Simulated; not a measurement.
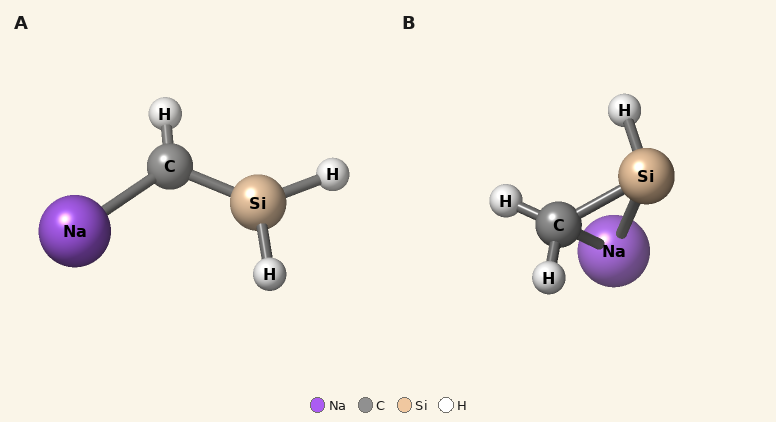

2 stationary structures of one formula. Geometries: PBE-D4/def2-SVP. Electronic energies: PBE-D4/def2-SVP, without zero-point energy. No frequency run is at hand to confirm each as a minimum.

Rank them by energy, lowest first.

B is lowest (C1); A lies 75.1 kJ/mol above it (Cs).

Timing: of two timed runs behind this (inputs of 6 atoms), the shorter took 12 s of wall time and the longer 17 s, on 2 threads of Arm Neoverse V2. The hosts were shared with other jobs. The program was a development build.
